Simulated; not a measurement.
# Ca2TaO2: one candidate of a structure search, part 3 of 4

Aim: relax a trial structure of Ca2TaO2 and see where it ends.

DFT PBE, scalar-relativistic, plane waves, PAW. Earlier steps stand in the parts before.

## 6. Final relaxation

The end of the coarse run is made exact in the group found at a tolerance of 0.06 Å and reduced to its primitive cell.

The input, input.yaml:

```yaml
crystal:
  lattice:
    - [-2.0206134899, 2.0206134899, 5.8876765391]
    - [2.0206134899, -2.0206134899, 5.8876765391]
    - [2.0206134899, 2.0206134899, -5.8876765391]
  atoms:
    - { symbol: Ca, position: [0.3559982053, 0.3559982053, 0.0] }
    - { symbol: Ca, position: [0.6440017947, 0.6440017947, 0.0] }
    - { symbol: Ta, position: [0.0, 0.0, 0.0] }
    - { symbol: O, position: [0.5, 0.0, 0.5] }
    - { symbol: O, position: [0.0, 0.5, 0.5] }
basis:
  ecutwfc: 420
kpoints:
  mp_grid: { grid: [14, 14, 14] }
hamiltonian:
  xc: pbe
scf:
  occupations: { method: gaussian, width: 0.1 }
output:
  forces: true
  stress: true
  eigenvalues: true
  write_density: true
  write_potential: true
  elf: true
  volumetric_format: npy
relax:
  adjacent_minimum: "off"
  f_tol: 0.01
  max_steps: 80
  cell: { stress_tol: 0.05 }
```

Run with:

```console
$ dft run input.yaml --threads 1 --pin off --max-ram 2560MiB --backend cpu --events-out ev --progress --plain --runs-dir out
```

The log of the run:

```text
Warning: RAYON_NUM_THREADS=1 ignored (pool sized by the plan → 1); use --threads N
Engine: dft, x86_64-unknown-linux-gnu
Pseudopotentials: kind: paw
Pseudopotential: Ca, paw, valence charge 10, recommended cutoff 420 eV (normal), Ca.paw
Pseudopotential: Ta, paw, valence charge 13, recommended cutoff 420 eV (normal), Ta.paw
Pseudopotential: O, paw, valence charge 6, recommended cutoff 420 eV (normal), O.paw
Functional definition: PBE
  parameter kappa = 0.804
  parameter beta = 0.06672455060314922
  exchange = pbe_x(kappa = kappa, mu = beta*pi^2/3)
  correlation = pbe_c(beta = beta)
Crystal: 5 atoms, lattice volume = 96.155 Å³
Basis set: ecut = 420 eV, 1871 PW (Γ), exchange–correlation on 90×90×90 points (8 copies of the dense FFT grid, shifted against one another)
Bands: 28, of which v1, the nominal top of the filled ones, is band 23 counted from 1 (22 counted from 0)
Symmetry: 16 space group operations
Space group: I4/mmm (ITA 139), of the structure as read, at distance tolerance 4.6e-5 Å
k-points: 244 of 2744
Non-local potential: Ca, projectors of the file, l = 0: 3, l = 1: 2, l = 2: 2
Non-local potential: Ta, projectors of the file, l = 0: 3, l = 1: 2, l = 2: 2, l = 3: 1
Non-local potential: O, projectors of the file, l = 0: 2, l = 1: 2, l = 2: 1
PAW form: soft (Blöchl's): semilocal exchange-correlation on the pseudo side does not see the compensation charge
PAW one-centre angular grid: Ca, 110 points (default); XC on 64 Gauss nodes
PAW one-centre angular grid: Ta, 590 points (default); XC on 64 Gauss nodes
PAW one-centre angular grid: O, 110 points (default); XC on 64 Gauss nodes
Initial density: superposition of atomic densities (neutral atoms: chi_scale 0, normalization atom), corrected by the library's trained network
Initial wavefunctions: pseudopotential atomic-orbital guess
Functional: x = pbe(κ = 0.804, μ = 0.2195149727645171), c = pbe(β = 0.06672455060314922)
SCF iter   1: F=—  HF=-14704.528874 eV  |F-HF|=—  |Δ(HF+E_count)|=         —  Δρ=8.34e-3  dr2=6.03e-2  ethr=1.77e-3  ⟨swp⟩=8.3  Hψ=36978  notcnv=0
preconditioner: auto → Kerker (q_TF=auto, 2.404 Å⁻¹)  [metal: Δε(μ)=0.006 eV  Ē_g=6.614 eV  σ=0.100 eV  W_gap=0.03  n_scr=24 (ndim 8)  ℏωp=15.6 eV  f_vac=0.000  D(μ)=2.18/eV (n_scr^D=10)]
SCF iter   2: F=—  HF=-14704.525180 eV  |F-HF|=—  |Δ(HF+E_count)|=   3.69e-3  Δρ=4.59e-3  dr2=1.29e-2  ethr=1.34e-4  ⟨swp⟩=1.3  Hψ=8878  notcnv=0  defer=1
SCF iter   3: F=—  HF=-14704.526329 eV  |F-HF|=—  |Δ(HF+E_count)|=   1.15e-3  Δρ=1.28e-3  dr2=1.96e-3  ethr=2.86e-5  ⟨swp⟩=1.1  Hψ=6670  notcnv=0  defer=1
SCF iter   4: F=—  HF=-14704.526775 eV  |F-HF|=—  |Δ(HF+E_count)|=   4.45e-4  Δρ=3.79e-4  dr2=1.51e-4  ethr=4.36e-6  ⟨swp⟩=2.0  Hψ=7309  notcnv=0  defer=1
SCF iter   5: F=—  HF=-14704.526845 eV  |F-HF|=—  |Δ(HF+E_count)|=   7.01e-5  Δρ=3.69e-4  dr2=1.16e-4  ethr=3.35e-7  ⟨swp⟩=2.0  Hψ=9194  notcnv=0  defer=1
SCF iter   6: F=—  HF=-14704.526826 eV  |F-HF|=—  |Δ(HF+E_count)|=   1.85e-5  Δρ=6.16e-5  dr2=4.85e-6  ethr=2.59e-7  ⟨swp⟩=2.0  Hψ=8927  notcnv=0  defer=1
SCF iter   7: F=—  HF=-14704.526905 eV  |F-HF|=—  |Δ(HF+E_count)|=   7.87e-5  Δρ=1.69e-5  dr2=3.50e-7  ethr=1.08e-8  ⟨swp⟩=2.0  Hψ=7254  notcnv=0  defer=1
SCF iter   8: F=-14704.526905 eV  HF=-14704.526905 eV  |F-HF|=1.81e-8  |Δ(HF+E_count)|=   3.60e-8  Δρ=4.53e-6  dr2=5.14e-8  ethr=2.22e-10  ⟨swp⟩=12.6  Hψ=49066  notcnv=0
SCF 1 converged in 8 iterations: F = -14704.526905 eV  dr2 = 5.14e-8
relax step   1: F+E_penalty+E_count = -14704.52690505 eV  Δ(F+E_penalty+E_count) = +0.000e0 eV  max|allowed force component| = 1.433e-2 eV/Å  Δτ_max = 0.0000 Å  P = +0.011 GPa  Ω = 96.155 Å³  (8 SCF iters, dr2 threshold 1.00e-7 eV, accepted)
Crystal: 5 atoms, lattice volume = 96.470 Å³
Initial density: handed on by an earlier stage of this run
Initial wavefunctions: those handed on with the density
iter 1 solved again at ethr=4.42e-7 eV; its pass at ethr=3.10e-3 eV (dr2=1.99e-4 eV) is discarded
SCF iter   1: F=—  HF=-14704.526708 eV  |F-HF|=—  |Δ(HF+E_count)|=         —  Δρ=3.42e-4  dr2=2.06e-4  ethr=4.42e-7  ⟨swp⟩=3.1  Hψ=38553  notcnv=0
preconditioner: auto → Kerker (q_TF=auto, 2.403 Å⁻¹)  [metal: Δε(μ)=0.004 eV  Ē_g=6.574 eV  σ=0.100 eV  W_gap=0.02  n_scr=24 (ndim 8)  ℏωp=15.6 eV  f_vac=0.000  D(μ)=2.24/eV (n_scr^D=10)]
SCF iter   2: F=—  HF=-14704.526674 eV  |F-HF|=—  |Δ(HF+E_count)|=   3.40e-5  Δρ=1.61e-4  dr2=3.43e-5  ethr=4.42e-7  ⟨swp⟩=2.0  Hψ=8741  notcnv=0
SCF iter   3: F=—  HF=-14704.526740 eV  |F-HF|=—  |Δ(HF+E_count)|=   6.68e-5  Δρ=7.49e-5  dr2=7.94e-6  ethr=7.62e-8  ⟨swp⟩=2.0  Hψ=8101  notcnv=0
SCF iter   4: F=—  HF=-14704.526739 eV  |F-HF|=—  |Δ(HF+E_count)|=   1.35e-6  Δρ=4.35e-5  dr2=2.36e-6  ethr=1.76e-8  ⟨swp⟩=2.0  Hψ=9211  notcnv=0
SCF iter   5: F=—  HF=-14704.526739 eV  |F-HF|=—  |Δ(HF+E_count)|=   4.22e-7  Δρ=1.32e-5  dr2=4.22e-7  ethr=5.25e-9  ⟨swp⟩=2.0  Hψ=9034  notcnv=0
SCF iter   6: F=-14704.526739 eV  HF=-14704.526739 eV  |F-HF|=9.54e-9  |Δ(HF+E_count)|=   1.24e-8  Δρ=3.80e-6  dr2=2.18e-8  ethr=2.90e-10  ⟨swp⟩=9.2  Hψ=43978  notcnv=0
SCF 2 converged in 6 iterations: F = -14704.526739 eV  dr2 = 2.18e-8
relax step   2: F+E_penalty+E_count = -14704.52673859 eV  Δ(F+E_penalty+E_count) = +1.665e-4 eV  max|allowed force component| = 6.264e-3 eV/Å  Δτ_max = 0.0008 Å  P = -0.056 GPa  Ω = 96.470 Å³  energy of the carried Pulay correction = -5.050e-4 eV  (6 SCF iters, dr2 threshold 1.31e-7 eV, accepted)
Crystal: 5 atoms, lattice volume = 96.507 Å³
iter 1 solved again at ethr=8.08e-7 eV; its pass at ethr=3.10e-3 eV (dr2=3.64e-4 eV) is discarded
SCF iter   1: F=—  HF=-14704.526670 eV  |F-HF|=—  |Δ(HF+E_count)|=         —  Δρ=3.25e-4  dr2=3.83e-4  ethr=8.08e-7  ⟨swp⟩=2.1  Hψ=36068  notcnv=0
preconditioner: auto → Kerker (q_TF=auto, 2.403 Å⁻¹)  [metal: Δε(μ)=0.009 eV  Ē_g=6.579 eV  σ=0.100 eV  W_gap=0.05  n_scr=24 (ndim 8)  ℏωp=15.6 eV  f_vac=0.000  D(μ)=2.23/eV (n_scr^D=10)]
SCF iter   2: F=—  HF=-14704.526621 eV  |F-HF|=—  |Δ(HF+E_count)|=   4.89e-5  Δρ=1.35e-4  dr2=7.25e-5  ethr=8.08e-7  ⟨swp⟩=2.0  Hψ=7344  notcnv=0
SCF iter   3: F=—  HF=-14704.526608 eV  |F-HF|=—  |Δ(HF+E_count)|=   1.28e-5  Δρ=5.76e-5  dr2=1.62e-5  ethr=1.61e-7  ⟨swp⟩=1.8  Hψ=7157  notcnv=0
SCF iter   4: F=—  HF=-14704.526674 eV  |F-HF|=—  |Δ(HF+E_count)|=   6.57e-5  Δρ=3.35e-5  dr2=1.73e-6  ethr=3.60e-8  ⟨swp⟩=2.0  Hψ=10615  notcnv=0
SCF iter   5: F=—  HF=-14704.526673 eV  |F-HF|=—  |Δ(HF+E_count)|=   3.66e-7  Δρ=2.27e-5  dr2=4.07e-7  ethr=3.85e-9  ⟨swp⟩=2.0  Hψ=9406  notcnv=0
SCF iter   6: F=—  HF=-14704.526673 eV  |F-HF|=—  |Δ(HF+E_count)|=   6.35e-8  Δρ=5.97e-6  dr2=4.72e-8  ethr=9.04e-10  ⟨swp⟩=2.0  Hψ=9170  notcnv=0
SCF iter   7: F=-14704.526673 eV  HF=-14704.526673 eV  |F-HF|=2.48e-9  |Δ(HF+E_count)|=   9.02e-9  Δρ=2.18e-6  dr2=7.26e-9  ethr=3.68e-11  ⟨swp⟩=7.5  Hψ=36549  notcnv=0
SCF 3 converged in 7 iterations: F = -14704.526673 eV  dr2 = 7.26e-9
relax step   3: F+E_penalty+E_count = -14704.52667320 eV  Δ(F+E_penalty+E_count) = +6.539e-5 eV  max|allowed force component| = 1.138e-2 eV/Å  Δτ_max = 0.0030 Å  P = +0.009 GPa  Ω = 96.507 Å³  energy of the carried Pulay correction = -5.645e-4 eV  (7 SCF iters, dr2 threshold 1.66e-8 eV, rejected (line search))
Crystal: 5 atoms, lattice volume = 96.419 Å³
iter 1 solved again at ethr=6.81e-7 eV; its pass at ethr=3.10e-3 eV (dr2=3.07e-4 eV) is discarded
SCF iter   1: F=—  HF=-14704.526818 eV  |F-HF|=—  |Δ(HF+E_count)|=         —  Δρ=2.85e-4  dr2=3.27e-4  ethr=6.81e-7  ⟨swp⟩=3.0  Hψ=36523  notcnv=0
preconditioner: auto → Kerker (q_TF=auto, 2.403 Å⁻¹)  [metal: Δε(μ)=0.003 eV  Ē_g=6.570 eV  σ=0.100 eV  W_gap=0.02  n_scr=24 (ndim 8)  ℏωp=15.6 eV  f_vac=0.000  D(μ)=2.27/eV (n_scr^D=10)]
SCF iter   2: F=—  HF=-14704.526774 eV  |F-HF|=—  |Δ(HF+E_count)|=   4.41e-5  Δρ=1.26e-4  dr2=7.18e-5  ethr=6.81e-7  ⟨swp⟩=2.0  Hψ=7292  notcnv=0
SCF iter   3: F=—  HF=-14704.526763 eV  |F-HF|=—  |Δ(HF+E_count)|=   1.11e-5  Δρ=6.21e-5  dr2=1.60e-5  ethr=1.60e-7  ⟨swp⟩=1.6  Hψ=7067  notcnv=0
SCF iter   4: F=—  HF=-14704.526760 eV  |F-HF|=—  |Δ(HF+E_count)|=   2.81e-6  Δρ=5.50e-5  dr2=3.78e-6  ethr=3.56e-8  ⟨swp⟩=2.3  Hψ=10384  notcnv=0
SCF iter   5: F=—  HF=-14704.526830 eV  |F-HF|=—  |Δ(HF+E_count)|=   7.00e-5  Δρ=1.83e-5  dr2=3.72e-7  ethr=8.40e-9  ⟨swp⟩=2.0  Hψ=9104  notcnv=0
SCF iter   6: F=—  HF=-14704.526830 eV  |F-HF|=—  |Δ(HF+E_count)|=   6.67e-9  Δρ=6.32e-6  dr2=4.91e-8  ethr=8.26e-10  ⟨swp⟩=2.3  Hψ=11396  notcnv=0
SCF iter   7: F=—  HF=-14704.526830 eV  |F-HF|=—  |Δ(HF+E_count)|=   3.28e-9  Δρ=1.67e-6  dr2=3.78e-9  ethr=1.09e-10  ⟨swp⟩=2.0  Hψ=8842  notcnv=0
SCF iter   8: F=—  HF=-14704.526830 eV  |F-HF|=—  |Δ(HF+E_count)|=  8.13e-10  Δρ=3.72e-7  dr2=2.15e-10  ethr=8.40e-12  ⟨swp⟩=2.0  Hψ=10895  notcnv=0
SCF iter   9: F=-14704.526830 eV  HF=-14704.526830 eV  |F-HF|=9.09e-12  |Δ(HF+E_count)|=  5.28e-11  Δρ=1.18e-7  dr2=1.21e-11  ethr=1.00e-12  ⟨swp⟩=6.0  Hψ=29971  notcnv=0
SCF 4 converged in 9 iterations: F = -14704.526830 eV  dr2 = 1.21e-11
relax step   4: F+E_penalty+E_count = -14704.52683017 eV  Δ(F+E_penalty+E_count) = -9.158e-5 eV  max|allowed force component| = 2.384e-3 eV/Å  Δτ_max = 0.0005 Å  P = +0.043 GPa  Ω = 96.419 Å³  energy of the carried Pulay correction = -4.237e-4 eV  (9 SCF iters, accepted)
Crystal: 5 atoms, lattice volume = 96.476 Å³
iter 1 solved again at ethr=1.12e-7 eV; its pass at ethr=3.10e-3 eV (dr2=5.05e-5 eV) is discarded
SCF iter   1: F=—  HF=-14704.526681 eV  |F-HF|=—  |Δ(HF+E_count)|=         —  Δρ=1.14e-4  dr2=5.31e-5  ethr=1.12e-7  ⟨swp⟩=2.0  Hψ=31611  notcnv=0
SCF iter   2: F=—  HF=-14704.526679 eV  |F-HF|=—  |Δ(HF+E_count)|=   2.52e-6  Δρ=5.49e-5  dr2=1.42e-5  ethr=1.12e-7  ⟨swp⟩=1.7  Hψ=7012  notcnv=0
SCF iter   3: F=—  HF=-14704.526676 eV  |F-HF|=—  |Δ(HF+E_count)|=   2.58e-6  Δρ=2.89e-5  dr2=2.50e-6  ethr=3.15e-8  ⟨swp⟩=1.9  Hψ=7303  notcnv=0
SCF iter   4: F=—  HF=-14704.526746 eV  |F-HF|=—  |Δ(HF+E_count)|=   6.95e-5  Δρ=2.29e-5  dr2=6.95e-7  ethr=5.55e-9  ⟨swp⟩=2.0  Hψ=8923  notcnv=0
SCF iter   5: F=—  HF=-14704.526746 eV  |F-HF|=—  |Δ(HF+E_count)|=   1.63e-7  Δρ=6.61e-6  dr2=5.03e-8  ethr=1.54e-9  ⟨swp⟩=2.0  Hψ=8799  notcnv=0
SCF iter   6: F=-14704.526746 eV  HF=-14704.526746 eV  |F-HF|=5.04e-10  |Δ(HF+E_count)|=   3.03e-9  Δρ=1.53e-6  dr2=2.72e-9  ethr=1.90e-11  ⟨swp⟩=5.9  Hψ=39249  notcnv=0
SCF 5 converged in 6 iterations: F = -14704.526746 eV  dr2 = 2.72e-9
relax step   5: F+E_penalty+E_count = -14704.52674555 eV  Δ(F+E_penalty+E_count) = +8.462e-5 eV  max|allowed force component| = 1.970e-3 eV/Å  Δτ_max = 0.0009 Å  P = -0.007 GPa  Ω = 96.476 Å³  energy of the carried Pulay correction = -5.149e-4 eV  (6 SCF iters, dr2 threshold 8.56e-9 eV, accepted)
Initial wavefunctions: pseudopotential atomic-orbital guess (no wavefunctions were taken with the density)
iter 1 solved again at ethr=7.66e-7 eV; its pass at ethr=3.10e-3 eV (dr2=3.45e-4 eV) is discarded
SCF iter   1: F=—  HF=-14704.527223 eV  |F-HF|=—  |Δ(HF+E_count)|=         —  Δρ=4.31e-5  dr2=1.31e-7  ethr=7.66e-7  ⟨swp⟩=2.9  Hψ=52374  notcnv=0
eigensolver tolerance schedule: the retry pair's looser diagonalisation over-reported the residual by 2635.56 of it (diagonalisation noise at 1.87 of the residual, at the tolerance the schedule requests for it); recorded, not acted on — ethr = c·dr2/N_el stays at c = 1.0e-1
preconditioner: auto → Kerker (q_TF=auto, 2.403 Å⁻¹)  [metal: Δε(μ)=0.002 eV  Ē_g=6.573 eV  σ=0.100 eV  W_gap=0.01  n_scr=24 (ndim 8)  ℏωp=15.6 eV  f_vac=0.000  D(μ)=2.25/eV (n_scr^D=10)]
SCF iter   2: F=—  HF=-14704.527308 eV  |F-HF|=—  |Δ(HF+E_count)|=   8.50e-5  Δρ=2.18e-5  dr2=4.15e-8  ethr=2.91e-10  ⟨swp⟩=2.8  Hψ=12866  notcnv=0
SCF iter   3: F=—  HF=-14704.527310 eV  |F-HF|=—  |Δ(HF+E_count)|=   2.27e-6  Δρ=8.65e-6  dr2=5.80e-9  ethr=9.23e-11  ⟨swp⟩=2.0  Hψ=8322  notcnv=0
SCF iter   4: F=—  HF=-14704.527311 eV  |F-HF|=—  |Δ(HF+E_count)|=   3.97e-7  Δρ=5.49e-7  dr2=5.51e-10  ethr=1.29e-11  ⟨swp⟩=2.0  Hψ=9430  notcnv=0
SCF iter   5: F=—  HF=-14704.527311 eV  |F-HF|=—  |Δ(HF+E_count)|=  1.82e-11  Δρ=2.77e-7  dr2=1.96e-10  ethr=1.23e-12  ⟨swp⟩=1.4  Hψ=6939  notcnv=0
SCF iter   6: F=-14704.527311 eV  HF=-14704.527311 eV  |F-HF|=3.64e-12  |Δ(HF+E_count)|=  4.00e-11  Δρ=1.35e-7  dr2=1.73e-11  ethr=1.00e-12  ⟨swp⟩=5.5  Hψ=35886  notcnv=0
SCF 6 converged in 6 iterations: F = -14704.527311 eV  dr2 = 1.73e-11
relax step   6: F+E_penalty+E_count = -14704.52731052 eV  Δ(F+E_penalty+E_count) = -5.650e-4 eV  max|allowed force component| = 1.960e-3 eV/Å  Δτ_max = 0.0000 Å  P = +0.003 GPa  Ω = 96.476 Å³  stress off target by 2.35e-2 GPa  SCF on the basis re-selected at this cell (its energy is not comparable with the rows above)  (6 SCF iters)
basis re-selected at this cell: Δ(F+E_penalty+E_count) = -5.650e-4 eV, ΔP = +0.010 GPa vs the last step (what re-selecting the basis moved, of the pressure what is left beyond the Pulay correction that the steps carried, after the strain that the cell walked since its last selection, with what the two solves' SCF thresholds leave and, on support functions, any second-order correction that the steps lacked; it is no measure of the basis error at this ecutwfc). This SCF's stress stands 2.35e-2 GPa from its target on what of the cell is left free (relax.cell.stress_tol is 5.00e-2 GPa) and its largest allowed force component is 1.96e-3 eV/Å (relax.f_tol is 1.00e-2 eV/Å): within both
SCF converged after 6 iterations
Free energy (F): -14704.527311 eV
Harris-Foulkes:  -14704.527311 eV  (|F-HF|=3.64e-12)
Internal energy: -14704.516063 eV  (E = F + TS)
E sigma→0 (E₀):  -14704.521687 eV
Entropy (-TS):   -0.011248 eV (-2.250 meV/atom)
Fermi energy:    9.926294 eV
--- Per-component energies (eV) ---
  E_band       = -508.227019
  E_kinetic    = 1273.116880
  E_local      = -3726.837023  (includes V_loc(G=0)·N_el)
  E_nonlocal   = 237.636940
  E_hartree    = 1377.728189
  E_xc         = -640.161179
  E_vxc        = -734.295812  (∫ρ·V_xc dr)
  E_paw        = -10429.472349  (= ΣΔE_a)
  E_vpaw       = -313.309380  (= ΣTr[D̂ρ^β])
  E_aug_tail   = 0.005017  (compensation charges beyond the density's cutoff)
  E_ewald      = -2796.532537
  E_smearing   = -0.011248  (= −TS)
  E_closure    = -0.000000  (closes the sum)
  Σ components = -14704.527311   (vs F -14704.527311, Δ=0.00e0)
--- Forces (eV/Å), atoms counted from 1 ---
  atom   1  Ca     0.00000000    -0.00000000    -0.00196047
  atom   2  Ca    -0.00000000     0.00000000     0.00196047
  atom   3  Ta     0.00000000    -0.00000000     0.00000000
  atom   4  O      0.00000000     0.00000000     0.00000000
  atom   5  O      0.00000000    -0.00000000     0.00000000
  max |Σ_I F_I| component: 1.73e-18 eV/Å
--- Stress (GPa, compression-positive) ---
       -0.007064       0.000000       0.000000
        0.000000      -0.007064      -0.000000
        0.000000      -0.000000       0.023478
  P = ⅓ Tr σ = 0.0031 GPa (0.031 kbar)
--- Band table (eV; the first three rows and the last of 244) ---
  k-point 0: bands = ["-58.9189", "-31.7488", "-31.7200", "-25.7196", "-25.7196", "-25.1695", "-13.1716", "-12.7217", "-12.7217", "-12.7207", "-12.7045", "-12.7045", "-10.9537", "-10.7246", "3.5761", "3.5761", "3.5864", "4.3967", "5.1215", "5.1215", "6.3890", "9.2700", "9.7514", "9.7514", "10.8891", "11.4703", "12.2160", "12.5741"]
  k-point 1: bands = ["-58.9189", "-31.7482", "-31.7200", "-25.7248", "-25.7247", "-25.1692", "-13.1552", "-12.7344", "-12.7252", "-12.7182", "-12.7131", "-12.7093", "-10.9040", "-10.6800", "3.4317", "3.5735", "3.5761", "4.3299", "4.8360", "4.9771", "6.5037", "9.5078", "9.7835", "9.8914", "10.9270", "11.5372", "11.9663", "12.4524"]
  k-point 2: bands = ["-58.9188", "-31.7464", "-31.7199", "-25.7394", "-25.7390", "-25.1684", "-13.1115", "-12.7535", "-12.7466", "-12.7354", "-12.7350", "-12.7008", "-10.7625", "-10.5549", "3.0616", "3.4780", "3.5398", "4.1524", "4.1567", "4.7198", "6.8005", "9.8557", "10.0758", "10.2713", "11.0341", "11.5940", "11.6230", "12.2136"]
  k-point 243: bands = ["-58.9189", "-31.7357", "-31.7332", "-25.7196", "-25.7196", "-25.1694", "-13.1170", "-12.7940", "-12.7447", "-12.7447", "-12.6812", "-12.6812", "-10.9312", "-10.7249", "3.3776", "3.5769", "3.5769", "4.4335", "5.1171", "5.1171", "7.8383", "8.2749", "9.2983", "9.7124", "9.7124", "11.3916", "11.9801", "13.0498"]
--- Relaxed structure (5 steps of the walk, 4 accepted, 1 SCFs on fresh bases) ---
  F+E_penalty+E_count = -14704.52731052 eV   max|allowed force component| = 1.960e-3 eV/Å   (the final SCF, on the basis selected at the relaxed cell)
  cell:  # Å, volume = 96.4757 Å³
    - [-2.0192134918170286, 2.0192134918170286, 5.915528784458453]
    - [2.0192134918170286, -2.0192134918170286, 5.915528784458453]
    - [2.0192134918170286, 2.0192134918170286, -5.915528784458453]
  atoms:
    - { symbol: Ca, position: [0.3560497302165587, 0.3560497302165587, -3.2784018497424918e-34] }
    - { symbol: Ca, position: [0.6439502697834414, 0.6439502697834414, -2.5836454678822187e-34] }
    - { symbol: Ta, position: [-5.524431404911572e-21, -5.524431404911411e-21, 1.566353508734928e-34] }
    - { symbol: O, position: [0.5, -5.52443140491142e-21, 0.5] }
    - { symbol: O, position: [-5.5244314049116e-21, 0.5, 0.5] }
```

It took 10 min on 1 thread of Intel Xeon at 2.50GHz (Skylake/Cascade Lake), shared host; peak memory 0.81 GiB.

Relaxation path:

| step | energy from step 1 (eV/cell) | largest force component (eV/Å) | pressure (GPa) | volume (Å³) |
| --- | --- | --- | --- | --- |
| 1 | 0.0000 | 0.0143 | 0.01 | 96.15 |
| 2 | 0.0002 | 0.0063 | -0.06 | 96.47 |
| 3 | 0.0002 | 0.0114 | 0.01 | 96.51 |
| 4 | 0.0001 | 0.0024 | 0.04 | 96.42 |
| 5 | 0.0002 | 0.0020 | -0.01 | 96.48 |
| 6 | -0.0004 | 0.0020 | 0.00 | 96.48 |

Step 1 is the start. Step 6 repeats the geometry before it on a plane-wave basis chosen anew for that cell, so its energy need not be comparable with the rows above. Step 3 was tried and not accepted.

Lengths and angles in the start's conventional setting:

|  | before | after | change |
| --- | --- | --- | --- |
| a (Å) | 4.041 | 4.038 | -0.1 % |
| b (Å) | 4.041 | 4.038 | -0.1 % |
| c (Å) | 11.775 | 11.831 | +0.5 % |
| volume (Å³/atom) | 19.23 | 19.30 | +0.3 % |
| shortest distance (Å) | 2.021 | 2.019 | -0.1 % |
| space group (0.01 Å) | I4/mmm | I4/mmm | same |

Forces and stress were held to the start's 16 operations: a distortion of lower symmetry was not tested.

Axes a, b and c in the maps are those of this run's conventional cell (a, b, c = 4.038, 4.038, 11.831 Å).

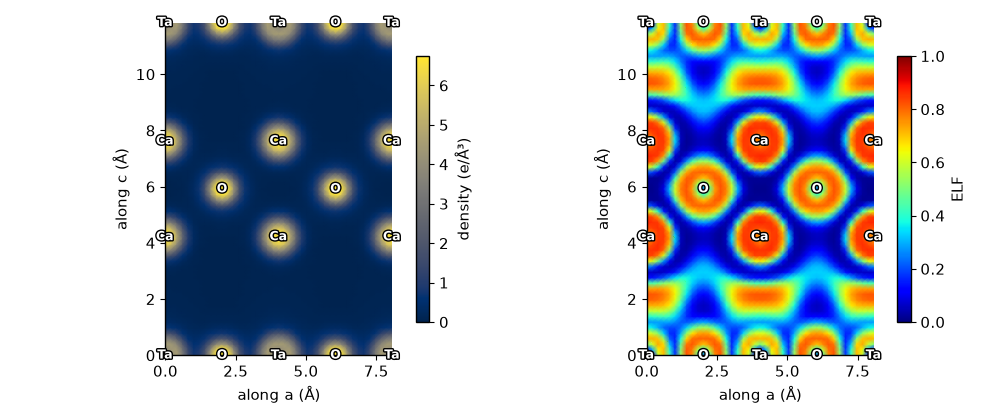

Density (left) and ELF (right) in a lattice plane of the grid's cell (edges 4.04 and 11.83 Å, at 0.000 of the third edge), which holds Ca and Ta and O. Only atoms in the plane are labelled; the density scale stops at 6.75 e/Å³. Both are smooth fields of the valence electrons: close to the nuclei they are not physical.

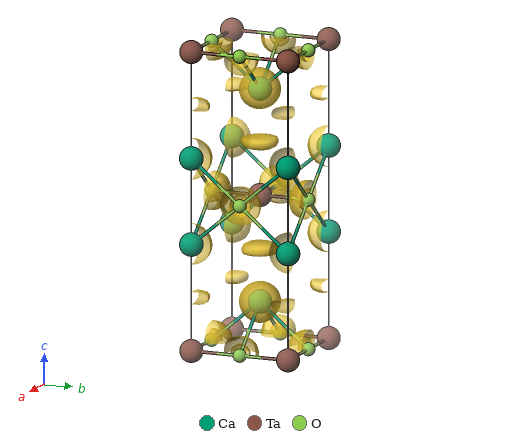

Surface of ELF = 0.76, drawn in one cell.

The highest ELF values outside the cores: 0.83 in the shell around O, 0.6 Å from O; 0.82 between the atoms, 2.1 Å from Ca.

(Part 3 of 4 ends here.)
